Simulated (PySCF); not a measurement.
**C$_{4}$H$_{15}$NSi$_{2}$ (SMILES CC(C)(C)N[SiH2][SiH3]): density, localisation and related maps**

| atom | x (Å) | y (Å) | z (Å) |
| --- | --- | --- | --- |
| C | -1.2049 | -0.0155 | -1.7473 |
| C | -1.0693 | 0.1281 | -0.2249 |
| C | -1.8726 | 1.3451 | 0.2512 |
| C | -1.5997 | -1.1298 | 0.4552 |
| N | 0.3220 | 0.3357 | 0.1357 |
| Si | 1.5337 | -0.8476 | 0.4200 |
| Si | 3.5208 | 0.2918 | 0.5870 |
| H | -0.8274 | 0.8745 | -2.2473 |
| H | -0.6290 | -0.8721 | -2.0889 |
| H | -2.2456 | -0.1566 | -2.0287 |
| H | -1.7678 | 1.4608 | 1.3272 |
| H | -2.9266 | 1.2253 | 0.0139 |
| H | -1.5121 | 2.2530 | -0.2295 |
| H | -1.0660 | -2.0062 | 0.0995 |
| H | -1.4682 | -1.0572 | 1.5310 |
| H | -2.6574 | -1.2531 | 0.2370 |
| H | 0.6333 | 1.2383 | -0.1925 |
| H | 1.5887 | -1.8919 | -0.6286 |
| H | 1.1631 | -1.5782 | 1.6437 |
| H | 4.0683 | 0.7118 | -0.7085 |
| H | 4.5470 | -0.5526 | 1.2000 |
| H | 3.4592 | 1.5157 | 1.3925 |

Geometry: GFN2-xTB.

All numbers below come from PySCF 2.14.0, PBE0/pcSseg-1, SCF density, gas phase, non-relativistic.

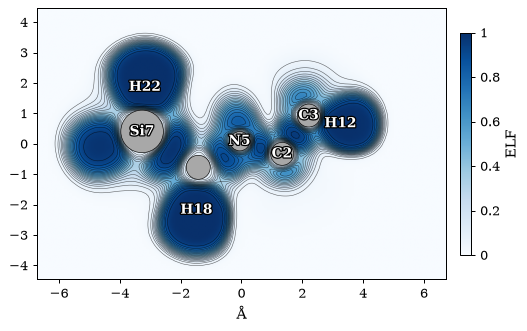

Figure 1. Electron localisation function on the plane of atoms C3, C2 and N5. Grey discs cover the atomic cores.

Interpret the plot.

Answer. The section cuts through C, N, Si and H sites. C–N (1.45 Å): the ELF peaks at about 0.95 between the atoms, as expected for localised, covalent bonding. C–C (1.53 Å): the ELF peaks at about 0.95 between the atoms, as expected for localised, covalent bonding. C–H (1.09 Å): the ELF climbs to about 1 towards the hydrogen, as it does in any bond to H: a covalent bond by its length. Si–H (1.47 Å): the ELF climbs to about 1 towards the hydrogen.

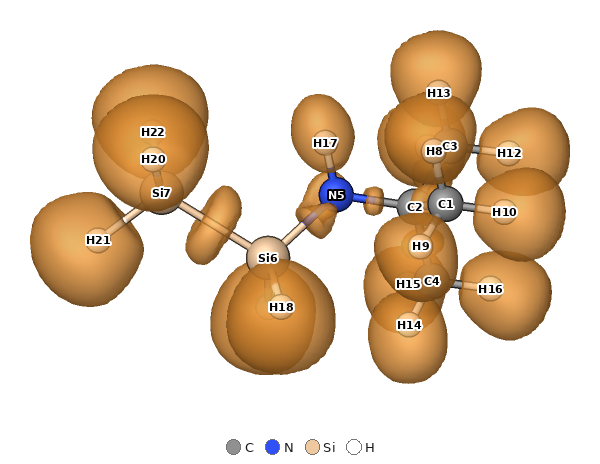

Figure 2. Isosurface of the ELF at 0.85 (orange), seen across its widest extent. Core shells and regions of very low density are left out.

What do the ELF domains correspond to?

Answer. At this value the surface marks out three regions between bonded C–C atoms (shared pairs), one region between bonded C–N atoms (shared pairs), one region between bonded Si–Si atoms (shared pairs), 15 regions around hydrogen nuclei and one region on N in which the atom's valence shell and bonds are merged.

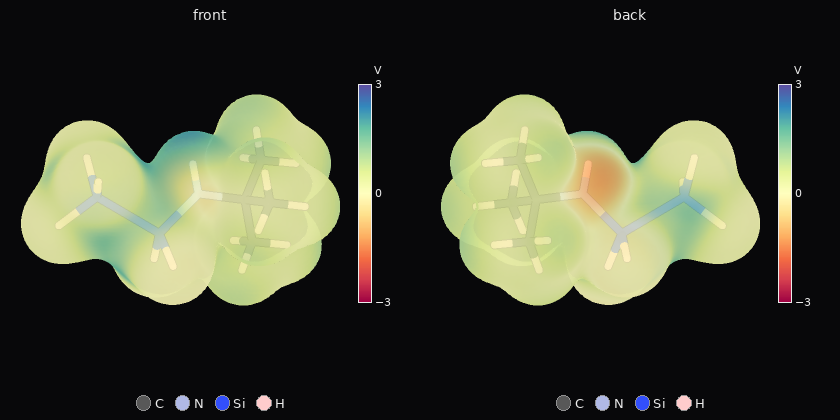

Figure 3. The electrostatic potential painted on the density surface at 0.004 e/bohr³, seen from the front and from behind; red is negative and blue positive.

Which sites attract a positive test charge, and which a negative one?

Answer. A positive charge is drawn to the negative regions and a negative charge to the positive ones. The most negative region (about −1.2 V) lies over N5, the most positive (about +2.0 V) over H17. N5 is a likely acceptor of a hydrogen bond.

Cost: the PBE0/pcSseg-1 NMR shielding run behind this (22 atoms in its input) took 56 s on one thread of Arm Neoverse V1, with a peak memory of 1 GiB. The host was shared, so the time is rough.
